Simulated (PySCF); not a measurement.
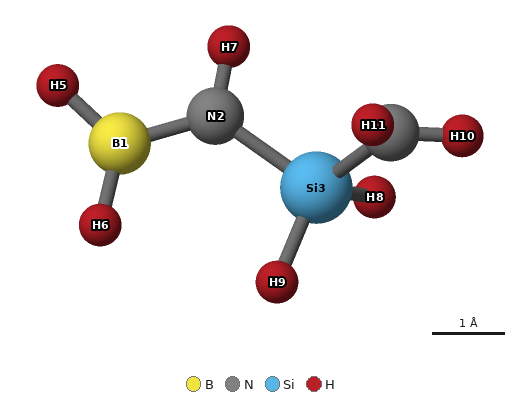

**Figure 1.** The structure as given in the input (ball-and-stick view, seen at a tilt; atoms are numbered from 1 in the order of the input). Bond lengths as drawn: B–H 1.21 Å, B–N 1.40 Å, H–N 1.01 to 1.02 Å, H–Si 1.49 Å and N–Si 1.72 to 1.76 Å.

## BSiN$_{2}$H$_{7}$: one change and its effect

System: BSiN$_{2}$H$_{7}$, SMILES BN[SiH2]N.
Method of run 1: TDDFT PBE0/6-31G*, vertical, gas phase, core orbitals frozen in the response (PySCF 2.14.0).

The geometry comes from this level: PBE0-D3(BJ)/def2-SVP. Text and figures count atoms from 1; the logs count them from 0 in places.

### The input, run 1
```
{"job": {"kind": "uv", "xc": "PBE0", "basis": "6-31G*"}, "charge": 0, "multiplicity": 1}
B      2.043274     0.141229    -0.485978
N      0.876316     0.234783     0.283384
Si    -0.647944    -0.607242     0.028421
N     -1.938371     0.533155     0.047023
H      3.020739     0.785849    -0.175205
H      2.057001    -0.582839    -1.456557
H      0.899088     0.866168     1.080684
H     -0.954927    -1.544618     1.150404
H     -0.442256    -1.371567    -1.236211
H     -2.824057     0.295326     0.476068
H     -2.052254     1.222810    -0.686576
```

The first line tells a small driver script what to run in PySCF; the rest is the geometry in Å.

Command:
```bash
OMP_NUM_THREADS=1 python <driver script> task.json out
```

Hardware: 1 CPU thread, shared host.

### Output (run 1)
```
coarse grid: 9176 points
cycle   1  E = -427.7953926947  dE =  1.192e-01  |g| = 4.960e-01  |ddm| = 2.786e+00
cycle   2  E = -427.7599241788  dE =  3.547e-02  |g| = 6.371e-01  |ddm| = 8.634e-01
cycle   3  E = -427.8503576731  dE = -9.043e-02  |g| = 6.060e-02  |ddm| = 5.260e-01
cycle   4  E = -427.8512756317  dE = -9.180e-04  |g| = 2.050e-02  |ddm| = 6.921e-02
cycle   5  E = -427.8513702881  dE = -9.466e-05  |g| = 7.712e-03  |ddm| = 1.986e-02
cycle   6  E = -427.8513832265  dE = -1.294e-05  |g| = 1.605e-03  |ddm| = 6.926e-03
cycle   7  E = -427.8513838905  dE = -6.640e-07  |g| = 1.907e-04  |ddm| = 1.644e-03
final grid: 82728 points
cycle   8  E = -427.8110671350  dE = -1.021e-05  |g| = 7.529e-03  |ddm| = 1.317e-02
cycle   9  E = -427.8110549740  dE =  1.216e-05  |g| = 1.069e-02  |ddm| = 1.375e-02
cycle  10  E = -427.8110801053  dE = -2.513e-05  |g| = 6.726e-04  |ddm| = 7.885e-03
cycle  11  E = -427.8110802272  dE = -1.219e-07  |g| = 1.653e-04  |ddm| = 6.468e-04
cycle  12  E = -427.8110802324  dE = -5.163e-09  |g| = 7.511e-05  |ddm| = 1.772e-04
cycle  13  E = -427.8110802337  dE = -1.313e-09  |g| = 1.080e-05  |ddm| = 6.482e-05
cycle  14  E = -427.8110802337  dE = -3.308e-11  |g| = 1.796e-06  |ddm| = 1.371e-05
converged SCF energy = -427.8110802337

Static polarisability (au): isotropic 46.557, principal 37.186 42.736 59.750

Singlet excitations
state   eV       nm        f      main configurations
  1   6.7924    182.5   0.01873   H->L 0.90
  2   7.0926    174.8   0.00451   H-2->L 0.82, H-1->L 0.13
  3   7.3848    167.9   0.02250   H->L+1 0.84
  4   7.8039    158.9   0.01684   H->L+2 0.69, H-1->L 0.15
  5   7.9098    156.7   0.32404   H-1->L 0.65, H->L+2 0.18, H-2->L 0.10
  6   8.5124    145.7   0.00996   H-1->L+2 0.79, H-1->L+1 0.11
  7   8.6971    142.6   0.00674   H-1->L+1 0.73, H-1->L+2 0.13
  8   8.9040    139.2   0.00505   H-2->L+1 0.90
  9   8.9577    138.4   0.02639   H-3->L 0.74, H-4->L 0.14
 10   9.1223    135.9   0.00408   H-2->L+2 0.76

Triplet excitations (Tamm-Dancoff, eV): 6.0178 6.3872 6.5100 7.1174
```

For run 2 the input was changed thus:
```diff
-"basis": "6-31G*"
+"basis": "def2-SVP"
```

How does run 2 compare with run 1?

The total energy of run 2 is 103.1 kcal/mol higher, which measures the change of settings and not a stability. The HOMO goes from −7.38 to −7.46 eV. The LUMO goes from 0.52 to 0.23 eV. The dipole moment goes from 2.68 to 2.71 D. The lowest excitation goes from 6.79 to 6.63 eV. The strongest computed line goes from 7.91 to 7.78 eV (the strongest in each run, whichever transition that is). The number of SCF iterations is the same. The basis functions go from 74 to 95.

### Output (run 2)
```
coarse grid: 9176 points
cycle   1  E = -427.5479189336  dE =  9.525e-02  |g| = 4.825e-01  |ddm| = 3.084e+00
cycle   2  E = -427.5143702112  dE =  3.355e-02  |g| = 6.212e-01  |ddm| = 8.865e-01
cycle   3  E = -427.5996933338  dE = -8.532e-02  |g| = 5.919e-02  |ddm| = 5.308e-01
cycle   4  E = -427.6005673173  dE = -8.740e-04  |g| = 2.198e-02  |ddm| = 7.332e-02
cycle   5  E = -427.6006767200  dE = -1.094e-04  |g| = 7.742e-03  |ddm| = 2.207e-02
cycle   6  E = -427.6006898143  dE = -1.309e-05  |g| = 1.614e-03  |ddm| = 7.407e-03
cycle   7  E = -427.6006905044  dE = -6.901e-07  |g| = 1.843e-04  |ddm| = 1.769e-03
final grid: 82728 points
cycle   8  E = -427.6467942666  dE = -1.227e-05  |g| = 7.050e-03  |ddm| = 1.573e-02
cycle   9  E = -427.6467830880  dE =  1.118e-05  |g| = 1.009e-02  |ddm| = 1.318e-02
cycle  10  E = -427.6468054601  dE = -2.237e-05  |g| = 6.464e-04  |ddm| = 7.689e-03
cycle  11  E = -427.6468055693  dE = -1.093e-07  |g| = 1.621e-04  |ddm| = 6.675e-04
cycle  12  E = -427.6468055745  dE = -5.197e-09  |g| = 6.523e-05  |ddm| = 1.782e-04
cycle  13  E = -427.6468055756  dE = -1.049e-09  |g| = 8.450e-06  |ddm| = 6.284e-05
cycle  14  E = -427.6468055756  dE = -1.182e-11  |g| = 1.852e-06  |ddm| = 1.248e-05
converged SCF energy = -427.6468055756

Static polarisability (au): isotropic 49.686, principal 40.769 45.084 63.206

Singlet excitations
state   eV       nm        f      main configurations
  1   6.6284    187.0   0.01447   H->L 0.93
  2   6.9094    179.4   0.00432   H-2->L 0.71, H-1->L 0.24
  3   7.2887    170.1   0.01514   H->L+1 0.95
  4   7.7814    159.3   0.25672   H-1->L 0.68, H-2->L 0.23
  5   7.8845    157.3   0.07408   H->L+2 0.88
  6   8.5583    144.9   0.01300   H-1->L+2 0.64, H-1->L+1 0.11, H-2->L+2 0.08
  7   8.6534    143.3   0.00440   H-1->L+1 0.39, H->L+4 0.20, H->L+3 0.20
  8   8.7711    141.4   0.03275   H-3->L 0.60, H->L+3 0.13, H-4->L 0.09
  9   8.8142    140.7   0.01232   H-1->L+1 0.40, H-1->L+2 0.13, H->L+4 0.12
 10   8.9676    138.3   0.00899   H-2->L+1 0.82

Triplet excitations (Tamm-Dancoff, eV): 5.9322 6.1920 6.4697 6.9405
```

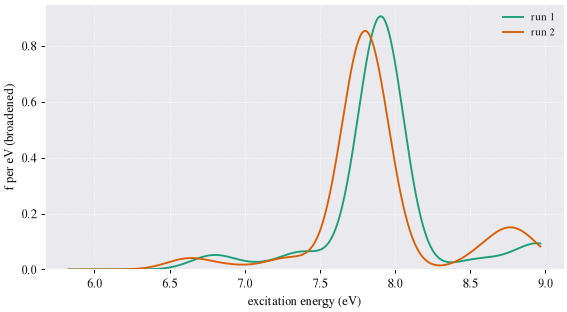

**Figure 2.** Absorption of the two runs from their computed states, each broadened by a Gaussian of 0.35 eV full width; the range ends where the shorter list of states ends.

### The two runs side by side

```csv
quantity,run 1,run 2
outcome,converged,converged
total energy (hartree),−427.811080,−427.646806
HOMO (eV),−7.38,−7.46
LUMO (eV),0.52,0.23
dipole moment (D),2.68,2.71
lowest excitation (eV),6.79,6.63
SCF iterations,14,14
strongest computed line (eV),7.91,7.78
basis functions,74,95
wall time (shared host),6.1 s,7.7 s
```

Hardware for the timed runs behind this: one thread of Arm Neoverse V1. The machines were shared with other jobs.
